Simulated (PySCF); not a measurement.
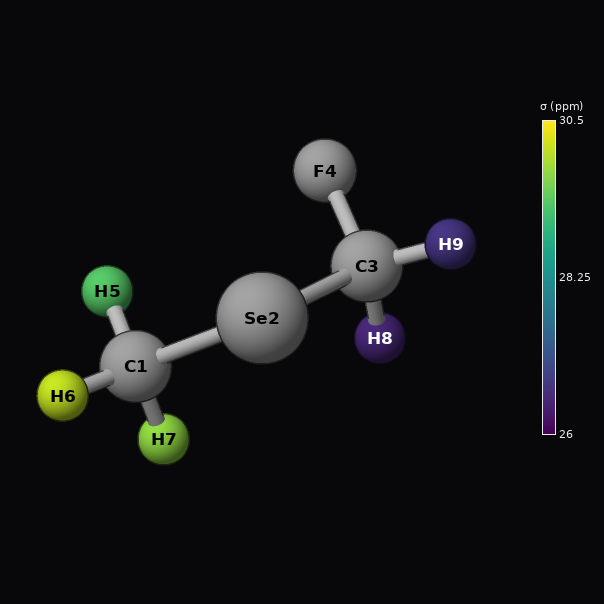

Atoms are coloured by their isotropic NMR shieldings (H only, the others grey). Computed geometry: PBE0-D3(BJ)/def2-SVP optimisation. No frequency run is at hand to confirm it as a minimum. Properties computed with GIAO HF/pcSseg-2 NMR shielding, non-relativistic, gas phase (PySCF 2.14.0).

List the isotropic NMR shieldings of the H atoms.

```csv
atom,σ (ppm)
H5,29.32
H6,30.09
H7,29.75
H8,26.49
H9,26.70
```

Run time: the HF/pcSseg-2 NMR shielding run behind this (9 atoms in its input) took 21 s on one thread of Arm Neoverse N1, with a peak memory of 0.89 GiB. The host was shared with other jobs, which can slow a run.
